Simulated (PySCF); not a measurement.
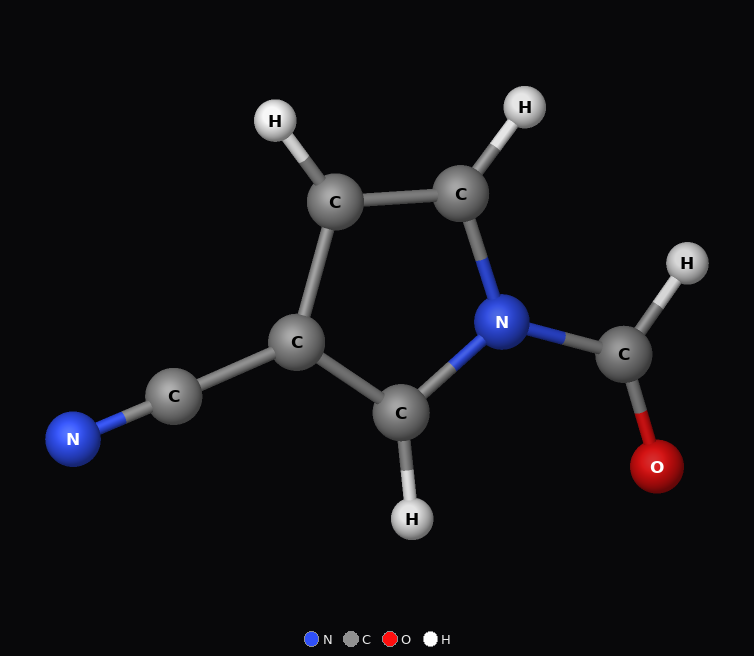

The geometry was computed by an optimisation with GFN2-xTB. No frequency run is at hand to confirm it as a minimum. Method: PBE0/def2-SVPD, gas phase (PySCF 2.14.0). Excitations: vertical, linear response.

Computed properties:

The species is C₆H₄N₂O (`N#Cc1ccn(C=O)c1`).
- dipole moment: 5.07 D
- HOMO energy (Kohn–Sham orbital): −7.66 eV
- LUMO energy (Kohn–Sham orbital): −2.19 eV
- HOMO–LUMO gap: 5.47 eV
- mean static polarisability: 85.0 bohr³
- lowest vertical singlet excitation: 4.64 eV
- its oscillator strength: 0.021
- brightest of the 6 lowest singlets: 6.57 eV
- its oscillator strength: 0.33

Timing: the TDDFT PBE0/def2-SVPD run behind this (13 atoms in its input) needed 1.8 min on one thread (processor not recorded).
